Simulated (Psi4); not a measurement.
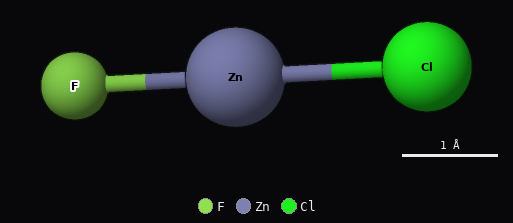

*The input geometry (ball-and-stick view, seen at a tilt). Sticks mark near contacts.*

Bond lengths as drawn: Cl–Zn 2.07 Å and F–Zn 1.74 Å.

**Run report: ZnClF, single-point calculation**

System: ZnClF, SMILES [F][Zn][Cl].
Method: wB97M-V/def2-TZVPP, RKS (Psi4 1.11).

The geometry was optimised with PBE0/def2-TZVP.

## Input file (calc.py)
```python
import psi4

psi4.set_memory('3300 MB')
psi4.set_num_threads(2)
psi4.set_output_file('psi4.out', False)

molecule = psi4.geometry("""
0 1
F      0.379710    -1.974140    -0.176280
Zn     0.234060    -0.259290     0.073230
Cl     0.061340     1.784930     0.371180
symmetry c1
""")

psi4.set_options({
    'basis': 'def2-TZVPP',
    'reference': 'rks',
    'scf_type': 'df',
    'dft_radial_points': 99,
    'dft_spherical_points': 590,
    'dft_vv10_postscf': True,
})

e_tot, wfn = psi4.energy("wb97m-v", molecule=molecule, return_wfn=True)
print('E =', round(e_tot, 9))
```

Hardware: 2 threads of Intel Xeon (Granite Rapids), 64 GiB of memory available, shared host.

Command:
```bash
python calc.py
```

## Log
```
Psi4 1.11 release

   => Loading Basis Set <=

    Name: DEF2-TZVPP
    Role: ORBITAL
    Keyword: BASIS

         ---------------------------------------------------------
                                   SCF
                              RKS Reference
                        2 Threads,   3147 MiB Core
         ---------------------------------------------------------

  ==> Geometry <==

    Molecular point group: c1
    Full point group: Cs

    Geometry (in Angstrom), charge = 0, multiplicity = 1:

       Center              X                  Y                   Z               Mass
    ------------   -----------------  -----------------  -----------------  -----------------
         F            0.002954246825    -2.073654619419    -0.000000000000    18.998403162730
         ZN           0.000217542219    -0.334639899657    -0.000000000000    63.929142010000
         CL          -0.002002732554     1.738386120363     0.000000000000    34.968852682000

  Running in c1 symmetry.

  Rotational constants: A = 2771952.43958  B =      0.08666  C =      0.08666 [cm^-1]
  Rotational constants: A = 83101043532.01172  B =   2597.96646  C =   2597.96638 [MHz]
  Nuclear repulsion =  233.585762555889801

  Charge       = 0
  Multiplicity = 1
  Electrons    = 56
  Nalpha       = 28
  Nbeta        = 28

  ==> Algorithm <==

  SCF Algorithm Type is DF.
  DIIS enabled.
  MOM disabled.
  Fractional occupation disabled.
  Guess Type is SAD.
  Energy threshold   = 1.00e-06
  Density threshold  = 1.00e-06
  Integral threshold = 1.00e-12

  ==> Primary Basis <==

  Basis Set: DEF2-TZVPP
    Blend: DEF2-TZVPP
    Number of shells: 43
    Number of basis functions: 137
    Number of Cartesian functions: 164
    Spherical Harmonics?: true
    Max angular momentum: 4

  ==> DFT Potential <==

   => LibXC <=

    Version 7.1.2

   => Composite Functional: WB97M-V <=

    wB97M-V Hyb-GGA Exchange-Correlation Functional

    Deriv               =              1
    GGA                 =           TRUE
    Meta                =           TRUE

    Exchange Hybrid     =           TRUE
    MP2 Hybrid          =          FALSE

   => Exchange-Correlation Functionals <=

    1.0000   wB97M-V exchange-correlation functional

   => Exact (HF) Exchange <=

    0.8500            HF,LR [omega = 0.3000]
    0.1500               HF

   => LibXC Density Thresholds  <==

    XC_HYB_MGGA_XC_WB97M_V:  1.00E-13

   => VV10 Non-Local Parameters <=

    VV10 B              =     6.0000E+00
    VV10 C              =     1.0000E-02

   => Molecular Quadrature <=

    Radial Scheme          =       TREUTLER
    Pruning Scheme         =           NONE
    Nuclear Scheme         =       TREUTLER

    Blocking Scheme        =         OCTREE
    BS radius alpha        =              1
    Pruning alpha          =              1
    Radial Points          =             99
    Spherical Points       =            590
    Total Points           =         167210
    Total Blocks           =           1340
    Max Points             =            256
    Max Functions          =            130
    Weights Tolerance      =       1.00E-15

   => Loading Basis Set <=

    Name: (DEF2-TZVPP AUX)
    Role: JKFIT
    Keyword: DF_BASIS_SCF

  ==> Integral Setup <==

  DFHelper Memory: AOs need 0.188 GiB; user supplied 1.295 GiB.
  SCF_SUBTYPE=INCORE selected. In-core MEM_DF algorithm will be used.
  Using in-core AOs.

  ==> MemDFJK: Density-Fitted J/K Matrices <==

    J tasked:                   Yes
    K tasked:                   Yes
    wK tasked:                  Yes
    Omega:                3.000E-01
    Memory [MiB]:              1326
    Algorithm:                 Core
    Schwarz Cutoff:           1E-12
    Mask sparsity (%):       7.9599
    Fitting Condition:        1E-10

   => Auxiliary Basis Set <=

  Basis Set: (DEF2-TZVPP AUX)
    Blend: DEF2-UNIVERSAL-JKFIT
    Number of shells: 121
    Number of basis functions: 469
    Number of Cartesian functions: 625
    Spherical Harmonics?: true
    Max angular momentum: 6

  Cached 100.0% of DFT collocation blocks in 1.010 [GiB].

  Minimum eigenvalue in the overlap matrix is 6.0880333723E-03.
  Reciprocal condition number of the overlap matrix is 1.5518194627E-03.
    Using symmetric orthogonalization.

  ==> Pre-Iterations <==

  SCF Guess: Superposition of Atomic Densities via on-the-fly atomic UHF (no occupation information).

   -------------------------
    Irrep   Nso     Nmo
   -------------------------
     A        137     137
   -------------------------
    Total     137     137
   -------------------------

  VV10: post-SCF option active

  ==> Iterations <==

                           Total Energy        Delta E     RMS |[F,P]|

   @DF-RKS iter SAD: -2336.34483458128307   -2.33634e+03   0.00000e+00
   @DF-RKS iter   1: -2337.14566696313204   -8.00832e-01   2.97932e-02 ADIIS/DIIS
   @DF-RKS iter   2: -2293.23423941879491    4.39114e+01   6.72587e-02 ADIIS/DIIS
   @DF-RKS iter   3: -2339.48924551517939   -4.62550e+01   8.82972e-03 ADIIS/DIIS
   @DF-RKS iter   4: -2339.66212355781227   -1.72878e-01   1.56237e-03 ADIIS/DIIS
   @DF-RKS iter   5: -2339.67474794237296   -1.26244e-02   9.36919e-04 ADIIS/DIIS
   @DF-RKS iter   6: -2339.67779347805845   -3.04554e-03   2.20080e-04 ADIIS/DIIS
   @DF-RKS iter   7: -2339.67803351942803   -2.40041e-04   1.01015e-04 ADIIS/DIIS
   @DF-RKS iter   8: -2339.67807373835558   -4.02189e-05   2.76822e-05 DIIS
   @DF-RKS iter   9: -2339.67807732372057   -3.58536e-06   6.75227e-06 DIIS
   @DF-RKS iter  10: -2339.67807781254123   -4.88821e-07   1.20852e-06 DIIS
   @DF-RKS iter  11: -2339.67807783672288   -2.41816e-08   4.03541e-07 DIIS
  Energy and wave function converged.

  ==> Computing Non-Self-Consistent VV10 Energy Correction <==

  ==> Post-Iterations <==

   Electrons on quadrature grid:
      Ntotal   =   55.9999995751 ; deviation = -4.249e-07

    Orbital Energies [Eh]
    ---------------------

    Doubly Occupied:

       1A   -347.900292     2A   -101.873303     3A    -42.555622
       4A    -37.427690     5A    -37.427690     6A    -37.422880
       7A    -24.857993     8A     -9.646121     9A     -7.348068
      10A     -7.343824    11A     -7.343824    12A     -5.070852
      13A     -3.431152    14A     -3.431152    15A     -3.426138
      16A     -1.257030    17A     -0.942026    18A     -0.692856
      19A     -0.689920    20A     -0.689920    21A     -0.684500
      22A     -0.684499    23A     -0.522908    24A     -0.493097
      25A     -0.493097    26A     -0.487102    27A     -0.432985
      28A     -0.432985

    Virtual:

      29A     -0.001519    30A      0.037212    31A      0.037212
      32A      0.113177    33A      0.172394    34A      0.211253
      35A      0.211253    36A      0.267458    37A      0.267458
      38A      0.320025    39A      0.362366    40A      0.362366
      41A      0.429896    42A      0.454322    43A      0.454322
      44A      0.538382    45A      0.538382    46A      0.543074
      47A      0.658456    48A      0.658456    49A      0.673439
      50A      0.772679    51A      0.834660    52A      0.834660
      53A      1.054483    54A      1.133145    55A      1.221962
      56A      1.221962    57A      1.223462    58A      1.223462
      59A      1.531107    60A      1.819694    61A      1.819696
      62A      1.873022    63A      1.917457    64A      1.917457
      65A      1.992071    66A      2.102285    67A      2.102287
      68A      2.124971    69A      2.124971    70A      2.164391
      71A      2.164394    72A      2.172199    73A      2.172199
      74A      2.317150    75A      2.321282    76A      2.321282
      77A      2.377463    78A      2.377463    79A      2.398858
      80A      2.398858    81A      2.850869    82A      2.955891
      83A      3.409593    84A      3.409593    85A      3.483142
      86A      3.916752    87A      3.916752    88A      3.926345
      89A      3.926345    90A      4.016264    91A      4.016269
      92A      4.031348    93A      4.261611    94A      4.430363
      95A      4.846425    96A      4.846426    97A      4.964036
      98A      4.964036    99A      5.491231   100A      7.022387
     101A      7.022392   102A      7.038291   103A      7.038291
     104A      7.053419   105A      7.053419   106A      7.084829
     107A      8.155672   108A      8.155681   109A      8.231165
     110A      8.231165   111A      8.322288   112A      8.429381
     113A      8.429389   114A      8.542580   115A      8.542580
     116A      8.909294   117A     10.884339   118A     10.884339
     119A     11.162464   120A     14.347205   121A     14.347221
     122A     14.350660   123A     14.350660   124A     14.352472
     125A     14.352480   126A     14.356423   127A     14.356423
     128A     14.383837   129A     15.119518   130A     15.119518
     131A     15.125225   132A     15.125227   133A     15.160433
     134A     15.160433   135A     15.308586   136A     24.985747
     137A     57.339014

    Final Occupation by Irrep:
              A
    DOCC [    28 ]
    NA   [    28 ]
    NB   [    28 ]

  @DF-RKS Final Energy: -2339.44305838609807

   => Energetics <=

    Nuclear Repulsion Energy =            233.5857625558898008
    One-Electron Energy =               -3722.7811949650590577
    Two-Electron Energy =                1235.7255865219938187
    DFT Exchange-Correlation Energy =     -86.2084960748176456
    Empirical Dispersion Energy =           0.0000000000000000
    VV10 Nonlocal Energy =                  0.2352835758951239
    Total Energy =                      -2339.4430583860976185

Computation Completed

Properties will be evaluated at   0.000000,   0.000000,   0.000000 [a0]

Properties computed using the SCF density matrix

 Multipole Moments:

 ------------------------------------------------------------------------------------
     Multipole            Electronic (a.u.)      Nuclear  (a.u.)        Total (a.u.)
 ------------------------------------------------------------------------------------

 L = 1.  Multiply by 2.5417464519 to convert [e a0] to [Debye]
 Dipole X            :          0.0006710           -0.0017612           -0.0010901
 Dipole Y            :         -1.3589785            1.6071657            0.2481872
 Dipole Z            :         -0.0000000            0.0000000           -0.0000000
 Magnitude           :                                                    0.2481896

 ------------------------------------------------------------------------------------

	total time  =          7 seconds =       0.12 minutes
```

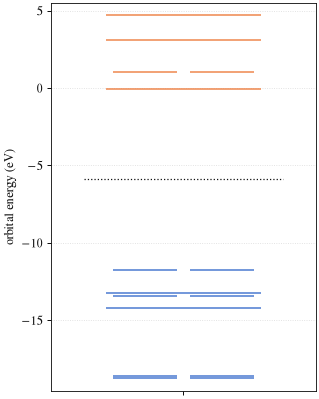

*Orbital energies near the frontier; the dotted line parts filled from empty levels, and levels within 0.02 eV of each other stand side by side.*

Highest filled −11.78 eV, lowest empty −0.04 eV, 11.74 eV apart.

## Summary

| quantity | value |
| --- | --- |
| outcome | converged |
| total energy | −2339.443058 hartree |
| basis functions | 137 |
| HOMO | −11.78 eV |
| LUMO | −0.04 eV |
| dipole moment | 0.63 D |
| wall time | 8.1 s (CPU time 26 s) |
| peak memory | 1.5 GiB |
